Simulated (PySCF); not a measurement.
# Two runs on C₂H₅BrS₂Si

System: C₂H₅BrS₂Si, SMILES Br[SiH]1SCCS1.
Method of the first run: TDDFT PBE0/def2-SVP, vertical, gas phase, core orbitals frozen in the response (PySCF 2.14.0).

The geometry comes from this level: PBE0-D3(BJ)/def2-SVP. Text and figures count atoms from 1; the logs count them from 0 in places.

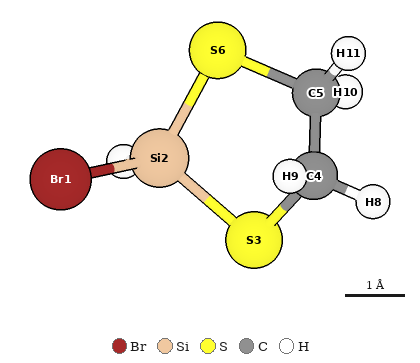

The input geometry (ball-and-stick view, seen at a tilt; atoms are numbered from 1 in the order of the input). Bond lengths as drawn: Br–Si 2.23 Å, C–C 1.51 Å, C–H 1.10 Å, C–S 1.83 Å, H–Si 1.48 Å and S–Si 2.13 to 2.14 Å.

## Input, the first run
```
{"job": {"kind": "uv", "xc": "PBE0", "basis": "def2-SVP"}, "charge": 0, "multiplicity": 1}
Br     3.251705    -0.711443     1.056390
Si     1.795942    -0.568737    -0.628040
S      0.474071     1.102034    -0.522417
C     -0.890256     0.134431     0.228260
C     -1.102600    -1.167395    -0.514393
S      0.413316    -2.199489    -0.532319
H      2.624868    -0.496996    -1.856712
H     -1.785383     0.771448     0.159974
H     -0.670269    -0.044281     1.291662
H     -1.421077    -0.980133    -1.550468
H     -1.870853    -1.777950    -0.014259
```

The first line tells a small driver script what to run in PySCF; the rest is the geometry in Å.

Command:
```bash
OMP_NUM_THREADS=1 python <driver script> task.json out
```

Hardware: 1 CPU thread, shared host.

## Output (the first run)
```
coarse grid: 49096 points
cycle   1  E = -3737.8357112966  dE = -4.421e-01  |g| = 2.952e-01  |ddm| = 3.595e+00
cycle   2  E = -3737.8279377169  dE =  7.774e-03  |g| = 3.371e-01  |ddm| = 9.550e-01
cycle   3  E = -3737.8637081927  dE = -3.577e-02  |g| = 5.320e-02  |ddm| = 5.390e-01
cycle   4  E = -3737.8644748659  dE = -7.667e-04  |g| = 1.139e-02  |ddm| = 9.128e-02
cycle   5  E = -3737.8645092482  dE = -3.438e-05  |g| = 4.875e-03  |ddm| = 2.455e-02
cycle   6  E = -3737.8645155114  dE = -6.263e-06  |g| = 1.451e-03  |ddm| = 7.048e-03
final grid: 97768 points
cycle   7  E = -3737.8645171437  dE =  5.707e-07  |g| = 2.073e-03  |ddm| = 4.063e-03
cycle   8  E = -3737.8645156430  dE =  1.501e-06  |g| = 3.108e-03  |ddm| = 5.377e-03
cycle   9  E = -3737.8645183024  dE = -2.659e-06  |g| = 1.029e-04  |ddm| = 3.333e-03
cycle  10  E = -3737.8645183049  dE = -2.453e-09  |g| = 1.514e-05  |ddm| = 1.581e-04
cycle  11  E = -3737.8645183049  dE = -5.912e-11  |g| = 3.911e-06  |ddm| = 2.571e-05
converged SCF energy = -3737.8645183049

Static polarisability (au): isotropic 87.687, principal 71.269 82.268 109.523

Singlet excitations
state   eV       nm        f      main configurations
  1   5.4475    227.6   0.00101   H->L 0.95
  2   5.7626    215.2   0.00121   H-1->L 0.89
  3   6.0018    206.6   0.01033   H->L+1 0.79, H->L+2 0.08
  4   6.2317    199.0   0.01003   H->L+2 0.85
  5   6.3359    195.7   0.00719   H-1->L+1 0.64, H-1->L+2 0.24
  6   6.5360    189.7   0.03473   H-1->L+2 0.65, H-1->L+1 0.23
  7   6.9331    178.8   0.00776   H-2->L+1 0.35, H-3->L 0.32, H-2->L 0.24
  8   6.9500    178.4   0.00446   H-2->L+1 0.58, H-3->L 0.18, H-3->L+1 0.11
  9   7.0404    176.1   0.00909   H-3->L+1 0.61, H-3->L+2 0.12, H-2->L+2 0.10
 10   7.0763    175.2   0.01863   H-2->L 0.46, H-3->L 0.31

Triplet excitations (Tamm-Dancoff, eV): 5.0329 5.3201 5.5356 5.6573
```

The input of the second run differs as follows (lines with − go, lines with + come):
```diff
-"basis": "def2-SVP"
+"basis": "6-31G*"
```

How does the second run compare with the first run?

The total energy of the second run is 216.0 kcal/mol lower, which measures the change of settings and not a stability. The LUMO goes from −0.24 to −0.41 eV. The dipole moment goes from 2.61 to 2.80 D. The lowest excitation goes from 5.45 to 5.32 eV. The strongest computed line goes from 6.54 to 6.37 eV (the strongest in each run, whichever transition that is). The number of SCF iterations is the same. The basis functions go from 139 to 124.

## Output (the second run)
```
coarse grid: 49096 points
cycle   1  E = -3738.1759384556  dE = -3.731e-01  |g| = 3.043e-01  |ddm| = 3.425e+00
cycle   2  E = -3738.1696926004  dE =  6.246e-03  |g| = 3.397e-01  |ddm| = 1.046e+00
cycle   3  E = -3738.2078979897  dE = -3.821e-02  |g| = 5.200e-02  |ddm| = 5.912e-01
cycle   4  E = -3738.2086230479  dE = -7.251e-04  |g| = 1.139e-02  |ddm| = 8.760e-02
cycle   5  E = -3738.2086588476  dE = -3.580e-05  |g| = 5.446e-03  |ddm| = 2.393e-02
cycle   6  E = -3738.2086666377  dE = -7.790e-06  |g| = 1.432e-03  |ddm| = 7.337e-03
final grid: 97768 points
cycle   7  E = -3738.2087130944  dE =  4.558e-07  |g| = 1.976e-03  |ddm| = 3.596e-03
cycle   8  E = -3738.2087119234  dE =  1.171e-06  |g| = 2.851e-03  |ddm| = 5.112e-03
cycle   9  E = -3738.2087141279  dE = -2.204e-06  |g| = 1.248e-04  |ddm| = 3.086e-03
cycle  10  E = -3738.2087141314  dE = -3.529e-09  |g| = 1.452e-05  |ddm| = 1.667e-04
cycle  11  E = -3738.2087141314  dE = -5.457e-11  |g| = 3.861e-06  |ddm| = 2.811e-05
converged SCF energy = -3738.2087141314

Static polarisability (au): isotropic 89.679, principal 71.738 87.004 110.297

Singlet excitations
state   eV       nm        f      main configurations
  1   5.3156    233.2   0.00062   H->L 0.97
  2   5.6326    220.1   0.00519   H-1->L 0.90
  3   5.8479    212.0   0.01814   H->L+1 0.80, H->L+2 0.08
  4   6.0775    204.0   0.01432   H->L+2 0.87
  5   6.1980    200.0   0.01202   H-1->L+1 0.71, H-1->L+2 0.22
  6   6.3721    194.6   0.04208   H-1->L+2 0.70, H-1->L+1 0.21
  7   6.7556    183.5   0.01231   H-2->L+1 0.74, H-2->L 0.20
  8   6.8488    181.0   0.01741   H-3->L+1 0.71, H-3->L 0.16
  9   6.8982    179.7   0.00523   H-3->L 0.39, H-2->L 0.24, H-2->L+1 0.13
 10   7.0037    177.0   0.01819   H-2->L 0.40, H-3->L 0.27, H-2->L+1 0.11

Triplet excitations (Tamm-Dancoff, eV): 4.9185 5.2060 5.3838 5.5201
```

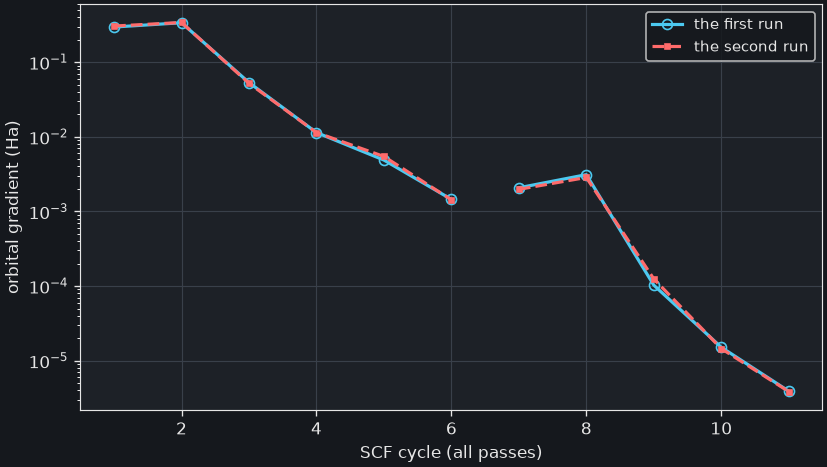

Convergence of the two runs: orbital gradient against the SCF cycle. A break in a curve parts two SCF passes (coarse and final grid). The first run takes 11 cycles in all, and the second run takes 11.

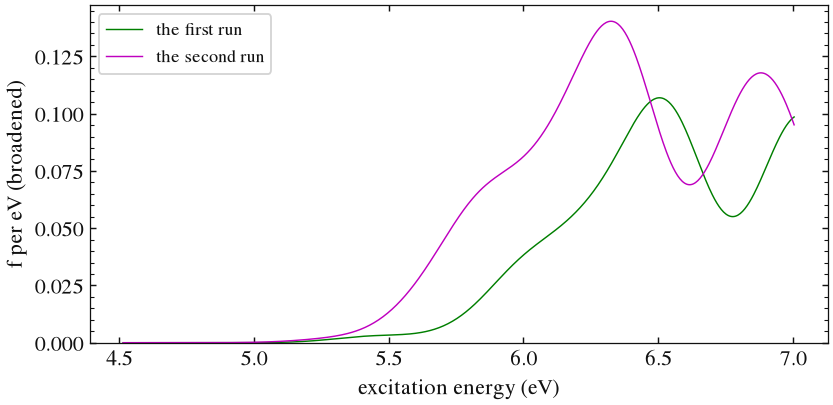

Absorption of the two runs from their computed states, each broadened by a Gaussian of 0.35 eV full width; the range ends where the shorter list of states ends.

## The two runs side by side

```tsv
quantity	the first run	the second run
outcome	converged	converged
total energy (hartree)	−3737.864518	−3738.208714
HOMO (eV)	−7.20	−7.24
LUMO (eV)	−0.24	−0.41
dipole moment (D)	2.61	2.80
lowest excitation (eV)	5.45	5.32
SCF iterations	11	11
strongest computed line (eV)	6.54	6.37
basis functions	139	124
wall time (shared host)	32 s	28 s
```

For both runs: Spin–orbit coupling is left out, which matters for the heavy atoms.

Hardware for the timed runs behind this: one thread of Arm Neoverse N1. The machines were shared with other jobs.
